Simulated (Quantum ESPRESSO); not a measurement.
# From contact to tunnelling: MgO(001) barriers between TiN(100) leads, part 2 of 5

Wanted: T at the Fermi level along a series, and its decay constant, for MgO(001) barriers between TiN(100) leads.

Quantum ESPRESSO 7.5; plane-wave DFT, PBE, PseudoDojo norm-conserving pseudopotentials.

So far. Step 2 (Self-consistent run, 1 layer): The run needed 25 iterations to bring the estimated error under 1e-07 Ry; the largest force on any atom, held or free, is 1.62 eV/Å.

## 3. Transmission with pwcond.x, 1 layer

Level of this step: transmission by pwcond, lead and junction from one cell; plane-wave DFT, PBE, PseudoDojo norm-conserving pseudopotentials (Quantum ESPRESSO).

prefixt takes both regions from one run: the lead from 0 to bdl, the scattering region from bdl to bds (units of alat). ikind = 1 puts the same lead on both sides. The program's T_tot counts both spins in a run without spin; the tables below give T per spin.

j0.cond.in

```
&inputcond
  outdir = './out'
  prefixt = 'j0.scf'
  tran_file = 'j0.cond.dat'
  bdl = 1.4142135624
  bds = 9.9044980315
  ikind = 1
  ewind = 4.0
  epsproj = 1e-05
  nz1 = 7
  energy0 = 0.4
  denergy = -0.4
/
15
  0.00000000 0.00000000 0.01562500
  0.00000000 0.12500000 0.06250000
  0.00000000 0.25000000 0.06250000
  0.00000000 0.37500000 0.06250000
  0.00000000 0.50000000 0.03125000
  0.12500000 0.12500000 0.06250000
  0.12500000 0.25000000 0.12500000
  0.12500000 0.37500000 0.12500000
  0.12500000 0.50000000 0.06250000
  0.25000000 0.25000000 0.06250000
  0.25000000 0.37500000 0.12500000
  0.25000000 0.50000000 0.06250000
  0.37500000 0.37500000 0.06250000
  0.37500000 0.50000000 0.06250000
  0.50000000 0.50000000 0.01562500
3
```

The run is started by

```bash
> OMP_NUM_THREADS=1 mpirun -n 8 pwcond.x -in j0.cond.in > j0.cond.out
```

Output:

```text
[banner, memory and clock lines left out]
Program PWCOND v.7.5 starts

          URL

     ./out/j0.scf.save/

     IMPORTANT: XC functional enforced from input :
     Exchange-correlation= PBE
                           (   1   4   3   4   0   0   0)
     Any further DFT definition will be discarded
     Please, verify this is what you really want

     Reading collected, re-writing distributed wavefunctions

===== INPUT FILE containing all the regions =====

     GEOMETRY:

     lattice parameter (alat)  =       5.6790  a.u.
     the volume                =    1814.0567 (a.u.)^3
     the cross section         =      32.2512 (a.u.)^2
     l of the unit cell        =       9.9045 (alat)
     number of atoms/cell      =           28
     number of atomic types    =            4

     crystal axes: (cart. coord. in units of alat)
               a(1) = (  1.0000  0.0000  0.0000 )
               a(2) = (  0.0000  1.0000  0.0000 )
               a(3) = (  0.0000  0.0000  9.9045 )

   Cartesian axes

     site n.     atom                  positions (alat units)
          1        Ti     tau(  1)=(  0.0000  0.0000  9.9045  )
          2        N      tau(  2)=(  0.5000  0.5000  9.9045  )
          3        Ti     tau(  3)=(  0.5000  0.5000  0.7071  )
          4        N      tau(  4)=(  0.0000  0.0000  0.7071  )
          5        Ti     tau(  5)=(  0.0000  0.0000  1.4142  )
          6        N      tau(  6)=(  0.5000  0.5000  1.4142  )
          7        Ti     tau(  7)=(  0.5000  0.5000  2.1213  )
          8        N      tau(  8)=(  0.0000  0.0000  2.1213  )
          9        Ti     tau(  9)=(  0.0000  0.0000  2.8284  )
         10        N      tau( 10)=(  0.5000  0.5000  2.8284  )
         11        Ti     tau( 11)=(  0.5000  0.5000  3.5355  )
         12        N      tau( 12)=(  0.0000  0.0000  3.5355  )
         13        Mg     tau( 13)=(  0.0000  0.0000  4.2451  )
         14        O      tau( 14)=(  0.5000  0.5000  4.2451  )
         15        Ti     tau( 15)=(  0.5000  0.5000  4.9548  )
         16        N      tau( 16)=(  0.0000  0.0000  4.9548  )
         17        Ti     tau( 17)=(  0.0000  0.0000  5.6619  )
         18        N      tau( 18)=(  0.5000  0.5000  5.6619  )
         19        Ti     tau( 19)=(  0.5000  0.5000  6.3690  )
         20        N      tau( 20)=(  0.0000  0.0000  6.3690  )
         21        Ti     tau( 21)=(  0.0000  0.0000  7.0761  )
         22        N      tau( 22)=(  0.5000  0.5000  7.0761  )
         23        Ti     tau( 23)=(  0.5000  0.5000  7.7832  )
         24        N      tau( 24)=(  0.0000  0.0000  7.7832  )
         25        Ti     tau( 25)=(  0.0000  0.0000  8.4903  )
         26        N      tau( 26)=(  0.5000  0.5000  8.4903  )
         27        Ti     tau( 27)=(  0.5000  0.5000  9.1974  )
         28        N      tau( 28)=(  0.0000  0.0000  9.1974  )

     nr1s                      =           32
     nr2s                      =           32
     nr3s                      =          320
     nr1sx                     =           32
     nr2sx                     =           32
     nr3sx                     =          320
     nr1                       =           32
     nr2                       =           32
     nr3                       =          320
     nr1x                      =           32
     nr2x                      =           32
     nr3x                      =          320

 _______________________________
  Radii of nonlocal spheres:

     type       ibeta     ang. mom.          radius (alat units)
       Ti         1         0                    0.2342
       Ti         2         0                    0.2377
       Ti         3         1                    0.2272
       Ti         4         1                    0.2324
       Ti         5         2                    0.2905
       Ti         6         2                    0.2941
       N          1         0                    0.2078
       N          2         0                    0.2131
       N          3         1                    0.2360
       N          4         1                    0.2377
       Mg         1         0                    0.2025
       Mg         2         0                    0.2025
       Mg         3         1                    0.2712
       Mg         4         1                    0.2729
       O          1         0                    0.2360
       O          2         0                    0.2377
       O          3         1                    0.2536
       O          4         1                    0.2553
       O          5         2                    0.2236
----- General information -----

--- T calc. with identical leads (ikind=1) ---

     nrx                       =           32
     nry                       =           32
     nz1                       =            7

     energy0               =         4.0E-01
     denergy               =        -4.0E-01
     nenergy               =          3
     ecut2d                =         7.6E+01
     ewind                 =         4.0E+00
     epsproj               =         1.0E-05

     number of k_|| points=   15
                       cryst. coord.
        k(    1) = (   0.0000000   0.0000000), wk =   0.0156250
        k(    2) = (   0.0000000   0.1250000), wk =   0.0625000
        k(    3) = (   0.0000000   0.2500000), wk =   0.0625000
        k(    4) = (   0.0000000   0.3750000), wk =   0.0625000
        k(    5) = (   0.0000000   0.5000000), wk =   0.0312500
        k(    6) = (   0.1250000   0.1250000), wk =   0.0625000
        k(    7) = (   0.1250000   0.2500000), wk =   0.1250000
        k(    8) = (   0.1250000   0.3750000), wk =   0.1250000
        k(    9) = (   0.1250000   0.5000000), wk =   0.0625000
        k(   10) = (   0.2500000   0.2500000), wk =   0.0625000
        k(   11) = (   0.2500000   0.3750000), wk =   0.1250000
        k(   12) = (   0.2500000   0.5000000), wk =   0.0625000
        k(   13) = (   0.3750000   0.3750000), wk =   0.0625000
        k(   14) = (   0.3750000   0.5000000), wk =   0.0625000
        k(   15) = (   0.5000000   0.5000000), wk =   0.0156250
----- Information about left/right lead -----

     nocros                   =           26
     noins                    =           26
     norb                     =           78
     norbf                    =          333
     nrz                      =           46

      iorb      type   ibeta   ang. mom.   m       position (alat)
        1        1       1        0        1   taunew(   1)=(  0.0000  0.0000  0.0000)
        2        1       2        0        1   taunew(   2)=(  0.0000  0.0000  0.0000)
        3        1       3        1        1   taunew(   3)=(  0.0000  0.0000  0.0000)
[...]
306        2       4        1        2   taunew( 306)=(  0.0000  0.0000  7.7832)
      307        2       4        1        3   taunew( 307)=(  0.0000  0.0000  7.7832)
      308        1       1        0        1   taunew( 308)=(  0.0000  0.0000  8.4903)
      309        1       2        0        1   taunew( 309)=(  0.0000  0.0000  8.4903)
      310        1       3        1        1   taunew( 310)=(  0.0000  0.0000  8.4903)
      311        1       3        1        2   taunew( 311)=(  0.0000  0.0000  8.4903)
      312        1       3        1        3   taunew( 312)=(  0.0000  0.0000  8.4903)
      313        1       4        1        1   taunew( 313)=(  0.0000  0.0000  8.4903)
      314        1       4        1        2   taunew( 314)=(  0.0000  0.0000  8.4903)
      315        1       4        1        3   taunew( 315)=(  0.0000  0.0000  8.4903)
      316        1       5        2        1   taunew( 316)=(  0.0000  0.0000  8.4903)
      317        1       5        2        2   taunew( 317)=(  0.0000  0.0000  8.4903)
      318        1       5        2        3   taunew( 318)=(  0.0000  0.0000  8.4903)
      319        1       5        2        4   taunew( 319)=(  0.0000  0.0000  8.4903)
      320        1       5        2        5   taunew( 320)=(  0.0000  0.0000  8.4903)
      321        1       6        2        1   taunew( 321)=(  0.0000  0.0000  8.4903)
      322        1       6        2        2   taunew( 322)=(  0.0000  0.0000  8.4903)
      323        1       6        2        3   taunew( 323)=(  0.0000  0.0000  8.4903)
      324        1       6        2        4   taunew( 324)=(  0.0000  0.0000  8.4903)
      325        1       6        2        5   taunew( 325)=(  0.0000  0.0000  8.4903)
      326        2       1        0        1   taunew( 326)=(  0.5000  0.5000  8.4903)
      327        2       2        0        1   taunew( 327)=(  0.5000  0.5000  8.4903)
      328        2       3        1        1   taunew( 328)=(  0.5000  0.5000  8.4903)
      329        2       3        1        2   taunew( 329)=(  0.5000  0.5000  8.4903)
      330        2       3        1        3   taunew( 330)=(  0.5000  0.5000  8.4903)
      331        2       4        1        1   taunew( 331)=(  0.5000  0.5000  8.4903)
      332        2       4        1        2   taunew( 332)=(  0.5000  0.5000  8.4903)
      333        2       4        1        3   taunew( 333)=(  0.5000  0.5000  8.4903)
 ngper, shell number =          193          29
 ngper, n2d =          193          72
---  E-Ef =    0.4000000  k =    0.0000000   0.0000000
---  ie =          1  ik =          1
 Nchannels of the left tip =            2
 Right moving states:
   k1(2pi/a)   k2(2pi/a)   E-Ef (eV)
   0.2366238  -0.0000000   0.4000000
   0.2366238  -0.0000000   0.4000000
 Left moving states:
   k1(2pi/a)   k2(2pi/a)   E-Ef (eV)
  -0.2366238  -0.0000000   0.4000000
  -0.2366238  -0.0000000   0.4000000

 to transmit
 Band j to band i transmissions and reflections:
    j         i     |T_ij|^2    |R_ij|^2

    1 -->     1     0.20667     0.49309
    1 -->     2     0.00000     0.30024
   Total T_j, R_j =    0.20667  0.79333

    2 -->     1     0.00000     0.30024
    2 -->     2     0.20667     0.49309
   Total T_j, R_j =    0.20667  0.79333

E-Ef(ev), T(x2 spins) =    0.4000000   0.8266848
---  E-Ef =    0.0000000  k =    0.0000000   0.0000000
---  ie =          2  ik =          1
 Nchannels of the left tip =            2
 Right moving states:
   k1(2pi/a)   k2(2pi/a)   E-Ef (eV)
   0.1696055  -0.0000000   0.0000000
   0.1696055  -0.0000000   0.0000000
 Left moving states:
   k1(2pi/a)   k2(2pi/a)   E-Ef (eV)
  -0.1696055  -0.0000000   0.0000000
  -0.1696055  -0.0000000   0.0000000

 to transmit
 Band j to band i transmissions and reflections:
    j         i     |T_ij|^2    |R_ij|^2

    1 -->     1     0.16062     0.66715
    1 -->     2     0.00000     0.17223
   Total T_j, R_j =    0.16062  0.83938

    2 -->     1     0.00000     0.17223
    2 -->     2     0.16062     0.66715
   Total T_j, R_j =    0.16062  0.83938

E-Ef(ev), T(x2 spins) =    0.0000000   0.6424873
---  E-Ef =   -0.4000000  k =    0.0000000   0.0000000
---  ie =          3  ik =          1
 Nchannels of the left tip =            2
 Right moving states:
   k1(2pi/a)   k2(2pi/a)   E-Ef (eV)
   0.0909299  -0.0000000  -0.4000000
   0.0909299  -0.0000000  -0.4000000
 Left moving states:
   k1(2pi/a)   k2(2pi/a)   E-Ef (eV)
  -0.0909304  -0.0000000  -0.4000000
  -0.0909304  -0.0000000  -0.4000000

 to transmit
 Band j to band i transmissions and reflections:
    j         i     |T_ij|^2    |R_ij|^2

    1 -->     1     0.07681     0.86331
    1 -->     2     0.00000     0.05988
   Total T_j, R_j =    0.07681  0.92319

    2 -->     1     0.00000     0.05988
    2 -->     2     0.07681     0.86331
   Total T_j, R_j =    0.07681  0.92319

E-Ef(ev), T(x2 spins) =   -0.4000000   0.3072338
 ngper, shell number =          190          93
 ngper, n2d =          190          74
[... further energies and points left out ...]
---  E-Ef =    0.4000000  k =    0.5000000   0.5000000
---  ie =          1  ik =         15
 Nchannels of the left tip =            2
 Right moving states:
   k1(2pi/a)   k2(2pi/a)   E-Ef (eV)
   0.4310186  -0.0000000   0.4000000
   0.4310186  -0.0000000   0.4000000
 Left moving states:
   k1(2pi/a)   k2(2pi/a)   E-Ef (eV)
  -0.4310186  -0.0000000   0.4000000
  -0.4310186  -0.0000000   0.4000000

 to transmit
 Band j to band i transmissions and reflections:
    j         i     |T_ij|^2    |R_ij|^2

    1 -->     1     0.26237     0.03609
    1 -->     2     0.00000     0.70154
   Total T_j, R_j =    0.26237  0.73763

    2 -->     1     0.00000     0.70154
    2 -->     2     0.26237     0.03609
   Total T_j, R_j =    0.26237  0.73763

E-Ef(ev), T(x2 spins) =    0.4000000   1.0494650
---  E-Ef =    0.0000000  k =    0.5000000   0.5000000
---  ie =          2  ik =         15
 Nchannels of the left tip =            2
 Right moving states:
   k1(2pi/a)   k2(2pi/a)   E-Ef (eV)
   0.3811271  -0.0000000   0.0000000
   0.3811271  -0.0000000   0.0000000
 Left moving states:
   k1(2pi/a)   k2(2pi/a)   E-Ef (eV)
  -0.3811271  -0.0000000   0.0000000
  -0.3811271  -0.0000000   0.0000000

 to transmit
 Band j to band i transmissions and reflections:
    j         i     |T_ij|^2    |R_ij|^2

    1 -->     1     0.30471     0.08663
    1 -->     2     0.00000     0.60866
   Total T_j, R_j =    0.30471  0.69529

    2 -->     1     0.00000     0.60866
    2 -->     2     0.30471     0.08663
   Total T_j, R_j =    0.30471  0.69529

E-Ef(ev), T(x2 spins) =    0.0000000   1.2188374
---  E-Ef =   -0.4000000  k =    0.5000000   0.5000000
---  ie =          3  ik =         15
 Nchannels of the left tip =            2
 Right moving states:
   k1(2pi/a)   k2(2pi/a)   E-Ef (eV)
   0.3333775  -0.0000000  -0.4000000
   0.3333775  -0.0000000  -0.4000000
 Left moving states:
   k1(2pi/a)   k2(2pi/a)   E-Ef (eV)
  -0.3333775  -0.0000000  -0.4000000
  -0.3333775  -0.0000000  -0.4000000

 to transmit
 Band j to band i transmissions and reflections:
    j         i     |T_ij|^2    |R_ij|^2

    1 -->     1     0.32934     0.15285
    1 -->     2     0.00000     0.51780
   Total T_j, R_j =    0.32934  0.67066

    2 -->     1     0.00000     0.51780
    2 -->     2     0.32934     0.15285
   Total T_j, R_j =    0.32934  0.67066

E-Ef(ev), T(x2 spins) =   -0.4000000   1.3173704
   T_tot     0.40000      0.78742E+00
   T_tot     0.00000      0.47038E+00
   T_tot    -0.40000      0.37402E+00

Note: The following floating-point exceptions are signalling: IEEE_UNDERFLOW_FLAG
Note: The following floating-point exceptions are signalling: IEEE_UNDERFLOW_FLAG
Note: The following floating-point exceptions are signalling: IEEE_UNDERFLOW_FLAG
Note: The following floating-point exceptions are signalling: IEEE_UNDERFLOW_FLAG
Note: The following floating-point exceptions are signalling: IEEE_UNDERFLOW_FLAG
Note: The following floating-point exceptions are signalling: IEEE_UNDERFLOW_FLAG
Note: The following floating-point exceptions are signalling: IEEE_UNDERFLOW_FLAG
Note: The following floating-point exceptions are signalling: IEEE_UNDERFLOW_FLAG
```

It took 2 min on 8 MPI ranks of Arm Neoverse N1, shared host; peak memory 0.59 GiB.

This step gave:

- lead channels at the Fermi level, one spin: 1.25
- transmission at the Fermi level, one spin: 0.2352
- conductance: 0.2352 G₀

Per spin; mean over the k mesh across the current. Table of open channels, zone mean by energy, zero at the Fermi level:

```
energy (eV)  open channels, zone mean
     -0.400                      1.19
      0.000                      1.25
      0.400                      1.94
```

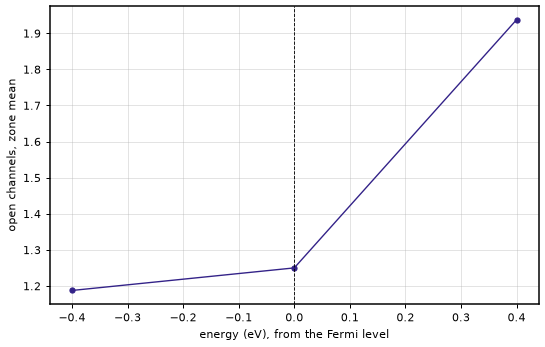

Open channels, zone mean, plotted against energy.

Per spin; mean over the k mesh across the current. Transmission, zone mean against energy, zero at the Fermi level:

```
energy (eV)  transmission, zone mean
     -0.400                    0.187
      0.000                    0.235
      0.400                    0.394
```

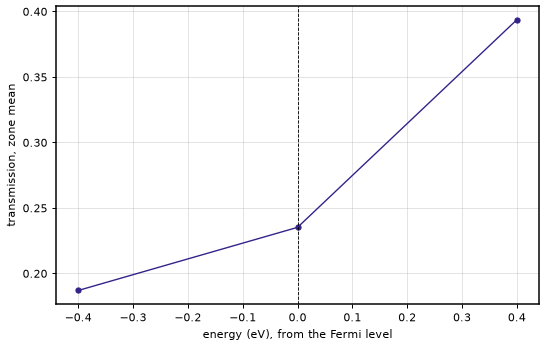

Transmission, zone mean against energy.

At 0.000 eV; k in fractions of b1, b2. Transmission by k point:

```
   k1     k2   weight        t  channels
    0      0  0.01562   0.3212         2
    0  0.125   0.0625   0.1476         2
    0   0.25   0.0625  0.07025         2
    0  0.375   0.0625        0         0
    0    0.5  0.03125        0         0
0.125  0.125   0.0625        0         0
0.125   0.25    0.125   0.2356         1
0.125  0.375    0.125   0.1271         1
0.125    0.5   0.0625        0         0
 0.25   0.25   0.0625   0.2906         1
 0.25  0.375    0.125    0.379         2
 0.25    0.5   0.0625   0.4371         2
0.375  0.375   0.0625    0.515         2
0.375    0.5   0.0625   0.5865         2
  0.5    0.5  0.01562   0.6094         2
```

The run is unpolarised; a magnetic state was not tried, may lie lower and would change T.

[end of part 2 of 5]

[Logs are printed without paths, hosts, clocks, repeated set-up lines and the standing remarks that a program may print on its own settings, such as how far it seeks lower states.]

[Hosts, paths, dates, database ids (printed as entryN), source tags and the programs' standing remarks are cut or masked in the printed files.]

[Maps of the electrostatic potential energy from the unnamed code leave out the sawtooth potential of an applied field or a dipole correction, so their vacuum need not be flat; planar profiles and work functions include it.]
